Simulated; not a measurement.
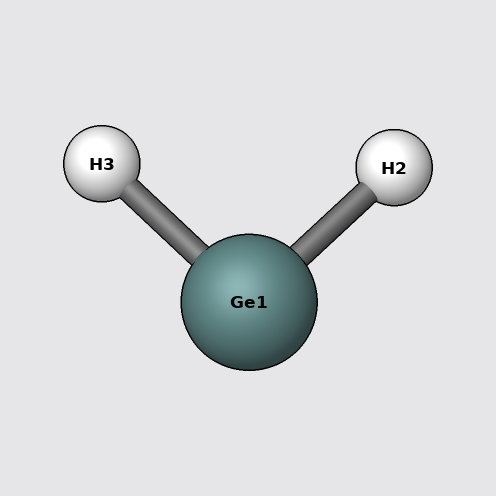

The questions are on Mulliken charges. The geometry was computed by an optimisation with PBE0-D4/def2-TZVP. Level of theory: RKS PBE0-D4/def2-TZVP.

List the Mulliken charges.

| atom | value (e) |
| --- | --- |
| Ge1 | 0.03 |
| H2 | −0.01 |
| H3 | −0.01 |

Mulliken values depend strongly on the basis set and can even reverse the polarity of a bond.

Cost: the PBE0-D4/def2-TZVP vibrational analysis behind this (3 atoms in its input) took 1.9 s of wall time on 2 threads of Arm Neoverse V2. The host was shared, so the time is rough. The program was a development build.
